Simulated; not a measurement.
# Cd2Si (model cell, started as cuprite): phonon inputs changed

Wanted: the effect of changed and faulty phonon settings on Cd2Si (model cell, started as cuprite).

Method: DFT PBEsol, scalar-relativistic, plane waves, PAW.

The structure was built from a prototype and need not be the compound's stable phase.

## 1. Set-up

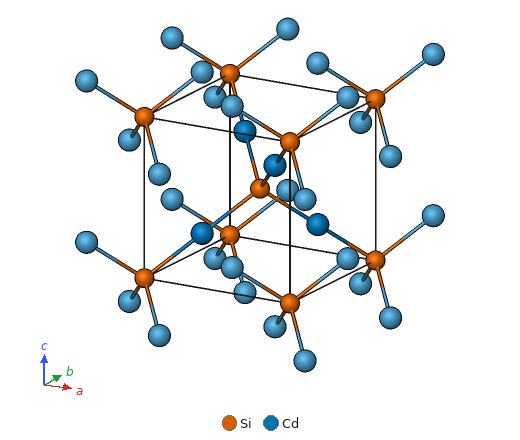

The cell as given, from a free direction (silicon orange, cadmium blue). Some periodic images of atoms are drawn too.

Coordinates:

```cif
data_structure
_symmetry_space_group_name_H-M 'Pn-3m:1'
_symmetry_Int_Tables_number 224
_cell_length_a 5.7114
_cell_length_b 5.7114
_cell_length_c 5.7114
_cell_angle_alpha 90.000
_cell_angle_beta 90.000
_cell_angle_gamma 90.000
_cell_volume 186.31
loop_
_atom_site_label
_atom_site_type_symbol
_atom_site_symmetry_multiplicity
_atom_site_Wyckoff_symbol
_atom_site_fract_x
_atom_site_fract_y
_atom_site_fract_z
_atom_site_occupancy
Si1 Si 2 a 0.00000 0.00000 0.00000 1
Cd1 Cd 4 b 0.25000 0.25000 0.25000 1
```

## 2. Modes at Γ

The cell comes from relaxations at this level that are not shown. The zone centre is the only wavevector solved here; it holds the modes that light can see, as far as symmetry allows. The response to a homogeneous field gives the Born charges and the dielectric tensor, and its change with displacement the Raman tensors.

The input, input.yaml:

```yaml
crystal:
  lattice:
    - [5.7113969978, 0.0, 0.0]
    - [0.0, 5.7113969978, 0.0]
    - [0.0, 0.0, 5.7113969978]
  atoms:
    - { symbol: Si, position: [0.0, 0.0, 0.0] }
    - { symbol: Si, position: [0.5, 0.5, 0.5] }
    - { symbol: Cd, position: [0.25, 0.25, 0.25] }
    - { symbol: Cd, position: [0.75, 0.75, 0.25] }
    - { symbol: Cd, position: [0.75, 0.25, 0.75] }
    - { symbol: Cd, position: [0.25, 0.75, 0.75] }
kpoints:
  mp_grid: { grid: [6, 6, 6] }
hamiltonian:
  xc: pbesol
scf:
  occupations: { method: fixed }
output:
  eigenvalues: true
phonons:
  method: dfpt
  dielectric: true
  rigid_motions: translations
  raman: true
```

The run is started by

```bash
$ dft run input.yaml --threads 8 --pin off --max-ram 14336MiB --backend cpu --events-out ev --progress --plain --runs-dir out
```

Numbers of over 12 decimals in the logs are rounded to 6 here.

The log of the run:

```text
Engine: dft, aarch64-unknown-linux-gnu
Pseudopotentials: kind: paw
Pseudopotential: Si, paw, valence charge 4, recommended cutoff 420 eV (normal), Si.paw
Pseudopotential: Cd, paw, valence charge 20, recommended cutoff 420 eV (normal), Cd.paw
Functional definition: PBEsol
  exchange = pbesol_x
  correlation = pbesol_c
Crystal: 6 atoms, lattice volume = 186.306 Å³
Basis set: ecut = 420 eV, 3743 PW (Γ), exchange–correlation on 80×80×80 points (8 copies of the dense FFT grid, shifted against one another)
Bands: 53, of which v1, the nominal top of the filled ones, is band 44 counted from 1 (43 counted from 0)
Symmetry: 48 space group operations
k-points: 68 of 216 (irreducible under 2 space group operations, time reversal used)
Non-local potential: Si, projectors of the file, l = 0: 2, l = 1: 2, l = 2: 2
Non-local potential: Cd, projectors of the file, l = 0: 3, l = 1: 2, l = 2: 2, l = 3: 1
PAW form: soft (Blöchl's): semilocal exchange-correlation on the pseudo side does not see the compensation charge
PAW frozen core: Si, regenerated for the run's functional, and the local potential with it (the file was generated under x = pbe(κ = 0.804, μ = 0.219515), c = pbe(β = 0.066725))
PAW frozen core: Cd, regenerated for the run's functional, and the local potential with it (the file was generated under x = pbe(κ = 0.804, μ = 0.219515), c = pbe(β = 0.066725))
PAW one-centre angular grid: Si, 110 points (default); XC on 64 Gauss nodes
PAW one-centre angular grid: Cd, 590 points (default); XC on 64 Gauss nodes
Initial density: superposition of atomic densities (neutral atoms: chi_scale 0, normalization atom), corrected by the library's trained network
Initial wavefunctions: pseudopotential atomic-orbital guess
Functional: x = pbesol(κ = 0.804, μ = 0.123457), c = pbesol(β = 0.046)
SCF iter   1: F=—  HF=-33976.614127 eV  |F-HF|=—  |Δ(HF+E_count)|=         —  Δρ=4.26e-3  dr2=4.26e-2  ethr=1.77e-3  ⟨swp⟩=4.2  Hψ=10896  notcnv=0  defer=442
preconditioner: auto → Resta (q_TF=auto, 2.408 Å⁻¹)  ε∞=5.0  [insulator: Δε(μ)=0.595 eV  Ē_g=10.217 eV  n_scr=32 (ndim 8)  ℏωp=20.4 eV  f_vac=0.094  ε∞_Penn≈5.0]
SCF iter   2: F=—  HF=-33976.605963 eV  |F-HF|=—  |Δ(HF+E_count)|=   8.16e-3  Δρ=1.23e-3  dr2=5.04e-3  ethr=4.85e-5  ⟨swp⟩=2.3  Hψ=6165  notcnv=0  defer=461
SCF iter   3: F=—  HF=-33976.605208 eV  |F-HF|=—  |Δ(HF+E_count)|=   7.54e-4  Δρ=6.23e-4  dr2=1.25e-3  ethr=5.72e-6  ⟨swp⟩=2.8  Hψ=5404  notcnv=0  defer=468
SCF iter   4: F=—  HF=-33976.605297 eV  |F-HF|=—  |Δ(HF+E_count)|=   8.88e-5  Δρ=1.45e-4  dr2=4.68e-5  ethr=1.42e-6  ⟨swp⟩=2.0  Hψ=5221  notcnv=0  defer=468
SCF iter   5: F=—  HF=-33976.605334 eV  |F-HF|=—  |Δ(HF+E_count)|=   3.70e-5  Δρ=3.52e-5  dr2=2.22e-6  ethr=5.32e-8  ⟨swp⟩=2.0  Hψ=5304  notcnv=0  defer=253
SCF iter   6: F=—  HF=-33976.605335 eV  |F-HF|=—  |Δ(HF+E_count)|=   3.23e-7  Δρ=5.24e-6  dr2=7.18e-8  ethr=2.52e-9  ⟨swp⟩=2.1  Hψ=5240  notcnv=0  defer=222
SCF iter   7: F=—  HF=-33976.605335 eV  |F-HF|=—  |Δ(HF+E_count)|=   1.09e-7  Δρ=1.81e-6  dr2=8.14e-9  ethr=8.16e-11  ⟨swp⟩=2.0  Hψ=4126  notcnv=0  defer=222
SCF iter   8: F=—  HF=-33976.605335 eV  |F-HF|=—  |Δ(HF+E_count)|=   8.31e-9  Δρ=4.34e-7  dr2=3.41e-10  ethr=9.25e-12  ⟨swp⟩=2.1  Hψ=5204  notcnv=0  defer=222
SCF iter   9: F=-33976.605335 eV  HF=-33976.605335 eV  |F-HF|=1.46e-11  |Δ(HF+E_count)|=  1.46e-10  Δρ=1.00e-7  dr2=1.63e-11  ethr=1.00e-12  ⟨swp⟩=14.1  Hψ=20476  notcnv=0
SCF 1 converged in 9 iterations: F = -33976.605335 eV  dr2 = 1.63e-11
  greatest PAW one-centre occupation: 1.000 electrons in one spin orbital (limit 2), on the Cd atom at site 5 (counted from 0), in its partial waves of l = 0
DFPT response loops at Γ: preconditioner auto → Resta (q_TF=auto, 2.408 Å⁻¹)  ε∞=10.1 (no band partly filled); β = 1.00, the filter's whole step (`scf.mixing.beta` (0.50) is not read by the response loops at its default; to damp them type it under 1.00, their step now; it binds the ground state too); Broyden in place of MSR1
── the response to a field inside a basis, on 8×8×8 k-points: an SCF that follows is theirs, and a resumed run solves both again ──
Bands: 45, of which v1, the nominal top of the filled ones, is band 44 counted from 1 (43 counted from 0)
k-points: 20
Initial density: handed on by an earlier stage of this run
Initial wavefunctions: pseudopotential atomic-orbital guess (no wavefunctions were taken with the density)
Eigensolver: Dense (20 Hₖ)
SCF iter   1: F=—  HF=-33976.486053 eV  |F-HF|=—  |Δ(HF+E_count)|=         —  Δρ=2.16e-4  dr2=4.33e-5  ethr=1.00e-1
preconditioner: auto → Resta (q_TF=auto, 2.408 Å⁻¹)  ε∞=7.1  [insulator: Δε(μ)=0.665 eV  Ē_g=8.211 eV  n_scr=32 (ndim 8)  ℏωp=20.4 eV  f_vac=0.057  ε∞_Penn≈7.1]
SCF iter   2: F=—  HF=-33976.486043 eV  |F-HF|=—  |Δ(HF+E_count)|=   9.84e-6  Δρ=1.04e-4  dr2=1.08e-5  ethr=4.92e-8
SCF iter   3: F=—  HF=-33976.486042 eV  |F-HF|=—  |Δ(HF+E_count)|=   8.33e-7  Δρ=2.71e-5  dr2=1.34e-6  ethr=1.23e-8
SCF iter   4: F=—  HF=-33976.486042 eV  |F-HF|=—  |Δ(HF+E_count)|=   1.21e-7  Δρ=5.92e-6  dr2=1.54e-7  ethr=1.53e-9
SCF iter   5: F=—  HF=-33976.486042 eV  |F-HF|=—  |Δ(HF+E_count)|=   1.24e-8  Δρ=1.83e-6  dr2=7.24e-9  ethr=1.75e-10
SCF iter   6: F=-33976.486042 eV  HF=-33976.486042 eV  |F-HF|=8.73e-11  |Δ(HF+E_count)|=   5.69e-9  Δρ=2.22e-7  dr2=6.31e-11  ethr=8.23e-12
SCF 1 converged in 6 iterations: F = -33976.486042 eV  dr2 = 6.31e-11
DFPT response loops at Γ: preconditioner auto → Resta (q_TF=auto, 2.408 Å⁻¹)  ε∞=9.5 (no band partly filled); β = 1.00, the filter's whole step (`scf.mixing.beta` (0.50) is not read by the response loops at its default; to damp them type it under 1.00, their step now; it binds the ground state too); Broyden in place of MSR1
DFPT response loops at Γ: mixed as the last ones told, above
WARN: field response: ε∞ stands inside a basis, on 8×8×8 points; the force constants stand on the 6×6×6 k-mesh, whose period is 10.91 times the interband length at k = (0.0000, 0.0000, 0.0000), direct gap 0.761 eV, under 14: take them and everything formed from them as unconverged, and compare with a denser kpoints.mp_grid
SCF converged after 9 iterations
Free energy (F): -33976.605335 eV
Harris-Foulkes:  -33976.605335 eV  (|F-HF|=1.46e-11)
Internal energy: -33976.605335 eV  (E = F + TS)
E sigma→0 (E₀):  -33976.605335 eV
Fermi energy:    5.977092 eV
--- Per-component energies (eV) ---
  E_band       = -2167.256892
  E_kinetic    = 2096.850464
  E_local      = -16058.668087  (includes V_loc(G=0)·N_el)
  E_nonlocal   = 191.238938
  E_hartree    = 7366.344273
  E_xc         = -808.410672
  E_vxc        = -973.937223  (∫ρ·V_xc dr)
  E_paw        = -17047.561376  (= ΣΔE_a)
  E_vpaw       = -2155.429101  (= ΣTr[D̂ρ^β])
  E_aug_tail   = 0.000059  (compensation charges beyond the density's cutoff)
  E_ewald      = -9717.829893
  E_core_change = 1.430960  (= ΣΔE_core)
  E_smearing   = -0.000000  (= −TS)
  E_closure    = 0.000000  (closes the sum)
  Σ components = -33976.605335   (vs F -33976.605335, Δ=0.00e0)
--- Band table (eV; the first three rows and the last of 68) ---
  k-point 0: bands = [... 40 lower, 3.8665, 5.8073, 5.8073, 5.8073, 6.5685, 6.5685, 7.5163, 10.8078, ... 5 higher]
  k-point 1: bands = [... 40 lower, 3.8970, 5.2099, 5.7885, 5.7885, 6.7274, 7.1768, 8.1833, 10.0430, ... 5 higher]
  k-point 2: bands = [... 40 lower, 3.9643, 4.3178, 5.7320, 5.7320, 7.1937, 8.5009, 8.9238, 9.2709, ... 5 higher]
  k-point 67: bands = [... 40 lower, 3.1147, 4.3102, 4.3102, 4.3102, 9.1880, 9.1880, 9.1880, 10.9401, ... 5 higher]
--- Phonons (Γ-DFPT): 2 representative perturbations + reference, on 68 of 216 k-points (Σ response iterations 7) ---
  k mesh reduced under 2 symmetry operations, with k and −k counted as one. Each operation leaves every solved perturbation unchanged. A smaller set is not considered because the run solves the response to a homogeneous field
  ASR residual: 3.863e-5 → 0.000e0 eV/Å²; symmetrization residual: 1.446e-5 eV/Å²
  ASR residual per site (eV/Å²): 9.50e-6 9.50e-6 3.86e-5 3.86e-5 3.86e-5 3.86e-5
  Γ frequencies (cm⁻¹): 0.00 0.00 0.00 12.80 12.80 12.80 61.49 61.49 61.49 76.26 76.26 186.70 290.82 290.82 290.82 352.32 352.32 352.32
  ε∞ (high-frequency dielectric tensor):
       13.228321     0.000000     0.000000
        0.000000    13.228321     0.000000
        0.000000     0.000000    13.228321
  ε⁰ (static dielectric tensor: ions relaxed, cell fixed):
       13.954671    -0.000000    -0.000000
       -0.000000    13.954671     0.000000
       -0.000000     0.000000    13.954671
  ε⁰ − ε∞ (ionic part):
        0.726350    -0.000000    -0.000000
       -0.000000     0.726350     0.000000
       -0.000000     0.000000     0.726350
  softest optical mode at Γ: 12.80 cm⁻¹; the repairs (sum rule, projections) moved no ω² at Γ by more than (1.64 cm⁻¹)²
  Born effective charges Z* (e; rows j = field, columns β = displacement):
    site 0:
        -1.61345   -0.00000   -0.00000
        -0.00000   -1.61345   -0.00000
        -0.00000    0.00000   -1.61345
    site 1:
        -1.61345   -0.00000    0.00000
        -0.00000   -1.61345   -0.00000
        -0.00000    0.00000   -1.61345
    site 2:
         0.80672    0.91209    0.91209
         0.91209    0.80672    0.91209
         0.91209    0.91209    0.80672
    site 3:
         0.80672    0.91209   -0.91209
         0.91209    0.80672   -0.91209
        -0.91209   -0.91209    0.80672
    site 4:
         0.80672   -0.91209    0.91209
        -0.91209    0.80672   -0.91209
         0.91209   -0.91209    0.80672
    site 5:
         0.80672   -0.91209   -0.91209
        -0.91209    0.80672    0.91209
        -0.91209    0.91209    0.80672
  Z* charge neutrality: 2.184e-3 e pre-enforcement
  solved inside a basis spanned on kpoints, on 8×8×8 k-points transformed towards the longest dipole: ε∞ is read to err by 6.0e-2, Z* by 2.3e-2 e (field_mesh: kpoints solves on kpoints); Z* is corrected for what the basis lacks
  Raman tensors (in the event stream and the table raman_tensors.tsv): an entry may err by 3.3e-1 Å², one of the second-order susceptibility by 1.6e-17 pm/V (basis, points and sum rule); their sum over the sites missed zero by 4.737e-15 Å² ahead of its enforcement
  optical modes at Γ without the LO–TO term, one row a degenerate level:
      ω (cm⁻¹)  modes    IR ((D/Å)²/amu)  static Raman (Å⁴/amu)  depolarisation
         12.80      3             0.0000                 0.0000               —
         61.49      3             0.1601                 0.0000               —
         76.26      2             0.0000                 0.0000               —
        186.70      1             0.0000                 0.0000               —
        290.82      3             0.0000              3806.0256           0.750
        352.32      3            18.3709                 0.0000               —
  optical modes at Γ + LO–TO along q̂ = [1.0000, 0.0000, 0.0000]:
      ω (cm⁻¹)  modes    IR ((D/Å)²/amu)  static Raman (Å⁴/amu)  depolarisation
         12.80      3             0.0000                 0.0000               —
         61.49      2             0.1067                 0.0000               —
         61.85      1             0.0490                 0.0000               —
         76.26      2             0.0000                 0.0000               —
        186.70      1             0.0000                 0.0000               —
        290.82      3             0.0000              3806.0256           0.750
        352.32      2            12.2473                 0.0000               —
        359.76      1             6.1281                 0.0000               —
  optical modes at Γ + LO–TO along q̂ = [0.0000, 1.0000, 0.0000]:
      ω (cm⁻¹)  modes    IR ((D/Å)²/amu)  static Raman (Å⁴/amu)  depolarisation
         12.80      3             0.0000                 0.0000               —
         61.49      2             0.1067                 0.0000               —
         61.85      1             0.0490                 0.0000               —
         76.26      2             0.0000                 0.0000               —
        186.70      1             0.0000                 0.0000               —
        290.82      3             0.0000              3806.0256           0.750
        352.32      2            12.2473                 0.0000               —
        359.76      1             6.1281                 0.0000               —
  optical modes at Γ + LO–TO along q̂ = [0.0000, 0.0000, 1.0000]:
      ω (cm⁻¹)  modes    IR ((D/Å)²/amu)  static Raman (Å⁴/amu)  depolarisation
         12.80      3             0.0000                 0.0000               —
         61.49      2             0.1067                 0.0000               —
         61.85      1             0.0490                 0.0000               —
         76.26      2             0.0000                 0.0000               —
        186.70      1             0.0000                 0.0000               —
        290.82      3             0.0000              3806.0256           0.750
        352.32      2            12.2473                 0.0000               —
        359.76      1             6.1281                 0.0000               —
```

It took 4.2 min on 8 threads of Arm Neoverse V1, shared host; peak memory 2.8 GiB.

Numbers from this step:

```
gap on the k-mesh                                       : 0.5914 eV
volume per atom                                         : 31.05 Å³
sum-rule residual before enforcement                    : 3.86e-5 eV/Å²
miss of the charge sum rule                             : 0.002184 e
estimated error of the dielectric tensor                : 0.05999
estimated error of the Born charges                     : 0.02327 e
point group                                             : m-3m
highest optical mode at the zone centre (no LO-TO term) : 352.3 cm⁻¹
lowest optical zone-centre mode                         : 12.8 cm⁻¹
mean high-frequency dielectric constant                 : 13.23
largest Born charge (third of the trace)                : -1.613 e
mean static dielectric constant                         : 13.95
top of the zone-centre spectrum with the field          : 359.8 cm⁻¹
```

Without the LO-TO term. Patterns of degenerate modes are one choice out of their space. Modes at Γ, with each element's share of the kinetic energy:

```tsv
mode	frequency (cm⁻¹)	symmetry	Si %	Cd %
1	0.0	acoustic	11	89
2	0.0	acoustic	11	89
3	0.0	acoustic	11	89
4	12.8	T2u	0	100
5	12.8	T2u	0	100
6	12.8	T2u	0	100
7	61.5	T1u	13	87
8	61.5	T1u	13	87
9	61.5	T1u	13	87
10	76.3	Eu	0	100
11	76.3	Eu	0	100
12	186.7	A2u	0	100
13	290.8	T2g	100	0
14	290.8	T2g	100	0
15	290.8	T2g	100	0
16	352.3	T1u	76	24
17	352.3	T1u	76	24
18	352.3	T1u	76	24
```

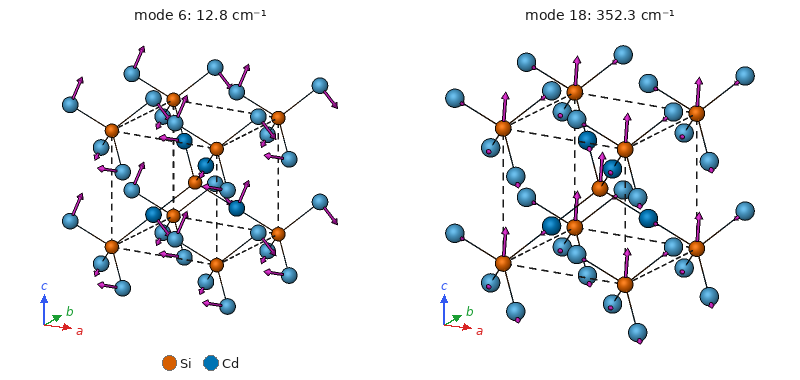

Displacement patterns of modes 6 and 18 at Γ; arrows are exaggerated. Some periodic images of atoms are drawn too.

Before it was imposed, the acoustic sum rule was missed by 3.9e-5 eV/Å² and the charge sum rule by 0.0022 e. Small misses are needed for a sound result but don't prove that mesh and cutoff are converged. The lowest optical mode is real, 12.8 cm⁻¹.

The log warns of the k mesh: “the force constants stand on the 6×6×6 k-mesh, whose period is 10.91 times the interband length at k = (0.0000, 0.0000, 0.0000), direct gap 0.761 eV, under 14: take them and everything formed from them as unconverged”.

## 3. Test: looser force threshold

The change under test: looser force threshold. Small displacements give small forces, which a loose threshold can swamp. Against the base run the input also has finite displacements, to which this key belongs, in place of linear response, in the unit cell, no field response, no Raman tensors and a cap on SCF iterations.

input.yaml, as its differences from that of step 2:

```diff
@@ -18,2 +18,3 @@
   occupations: { method: fixed }
+  max_iter: 60
 output:
@@ -21,5 +22,5 @@
 phonons:
-  method: dfpt
-  dielectric: true
-  rigid_motions: translations
-  raman: true
+  method: fd
+  supercell: [1, 1, 1]
+  dr2_threshold: 0.0001
+  amplitude: 0.002
```

The log of the run:

```text
Warning: phonons.dr2_threshold = 1e-4 eV is looser than this run's default, which is 1e-7 eV or tighter. The error in the forces grows as the threshold's square root, so leave the key out unless less accurate forces are enough
[...]
Crystal: 6 atoms, lattice volume = 186.306 Å³
Basis set: ecut = 420 eV, 3743 PW (Γ), exchange–correlation on 80×80×80 points (8 copies of the dense FFT grid, shifted against one another)
Bands: 53, of which v1, the nominal top of the filled ones, is band 44 counted from 1 (43 counted from 0)
Symmetry: 48 space group operations
k-points: 20 of 216
[...]
SCF iter   1: F=—  HF=-33976.614108 eV  |F-HF|=—  |Δ(HF+E_count)|=         —  Δρ=4.26e-3  dr2=4.27e-2  ethr=1.77e-3  ⟨swp⟩=4.3  Hψ=3212  notcnv=0  defer=128
[...]
SCF iter   6: F=-33976.605335 eV  HF=-33976.605335 eV  |F-HF|=1.04e-7  |Δ(HF+E_count)|=   2.74e-6  Δρ=5.25e-6  dr2=7.24e-8  ethr=2.52e-9  ⟨swp⟩=11.2  Hψ=5558  notcnv=0
SCF 1 converged in 6 iterations: F = -33976.605335 eV  dr2 = 7.24e-8
[...]
Symmetry: 4 space group operations
k-points: 52 of 216 (time reversal used)
[...]
iter 1 solved again at ethr=4.36e-9 eV; its pass at ethr=3.10e-3 eV (dr2=3.83e-6 eV) is discarded
[...]
SCF iter   2: F=-33976.605316 eV  HF=-33976.605316 eV  |F-HF|=7.38e-7  |Δ(HF+E_count)|=   5.90e-5  Δρ=2.30e-5  dr2=1.44e-6  ethr=4.36e-9  ⟨swp⟩=5.0  Hψ=9295  notcnv=0
SCF 2 converged in 2 iterations: F = -33976.605316 eV  dr2 = 1.44e-6
[...]
Symmetry: 2 space group operations
k-points: 68 of 216 (time reversal used)
[...]
SCF iter   2: F=-33976.605324 eV  HF=-33976.605324 eV  |F-HF|=1.44e-7  |Δ(HF+E_count)|=   5.98e-5  Δρ=2.00e-5  dr2=5.91e-7  ethr=2.05e-9  ⟨swp⟩=4.6  Hψ=11868  notcnv=0
SCF 3 converged in 2 iterations: F = -33976.605324 eV  dr2 = 5.91e-7
[...]
SCF converged after 6 iterations
Free energy (F): -33976.605335 eV
[...]
Internal energy: -33976.605335 eV  (E = F + TS)
E sigma→0 (E₀):  -33976.605335 eV
Fermi energy:    5.977052 eV
[...]
--- Band table (eV; the first three rows and the last of 20) ---
  k-point 0: bands = [... 40 lower, 3.8665, 5.8073, 5.8073, 5.8073, 6.5684, 6.5684, 7.5163, 10.8078, ... 5 higher]
  k-point 1: bands = [... 40 lower, 3.8970, 5.2099, 5.7885, 5.7885, 6.7273, 7.1768, 8.1832, 10.0430, ... 5 higher]
  k-point 2: bands = [... 40 lower, 3.9643, 4.3178, 5.7320, 5.7320, 7.1937, 8.5009, 8.9237, 9.2708, ... 5 higher]
  k-point 19: bands = [... 40 lower, 3.1147, 4.3102, 4.3102, 4.3102, 9.1880, 9.1880, 9.1880, 10.9401, ... 5 higher]
--- Phonons: 2 displaced members + reference (amplitude 0.002 Å, Σ member SCF iterations 4) ---
  symmetry images taken by strict's conditions (phonons.symmetry_images: auto; settled by no image being taken that strict refuses)
  ASR residual: 4.307e-1 → 0.000e0 eV/Å²; symmetrization residual: 1.271e-2 eV/Å²
  largest component of a force at the reference: 1.4e-17 eV/Å
  ASR residual per site (eV/Å²): 4.31e-1 4.31e-1 3.82e-2 3.82e-2 3.82e-2 3.82e-2
[...]
density of states and harmonic sums: on the 11×11×11 q-mesh, interpolated from the force constants of a 1×1×1 supercell (no non-analytic term)
  largest difference from the sums on the solved wave vectors: F 6.38e-1 eV, S 8.66e-4 and C_V 2.29e-4 eV/K
  zero-point energy: 0.160751 eV/cell   skipped modes (ω ≤ 0): 30, of them read as no rigid motion or as one in doubt: 27 (3.486e-1 modes/cell left out, lowest -14.53 cm⁻¹)   left out of the sums: 1.95e-2 of the cell's modes: C_V's classical limit lies that fraction below 3 k_B per atom; for a crystal, a wire or a layer, F and S can be off by more, and a phonons.interpolated_qmesh denser along its periods is the remedy for the sampling
```

Wall time 8.1 s (8 threads); peak memory 0.96 GiB.

The run finished. A setting was moved off its sound value on purpose, so it serves as a test and not as the result.

The fault put into the input: a force threshold too loose for the displacement.

(Part 1 of 2 ends here.)

[Logs are printed without paths, hosts, clocks, repeated set-up lines and the standing remarks that a program may print on its own settings, such as how far it seeks lower states.]

[Hosts, paths, dates, database ids (printed as entryN), source tags and the programs' standing remarks are cut or masked in the printed files.]
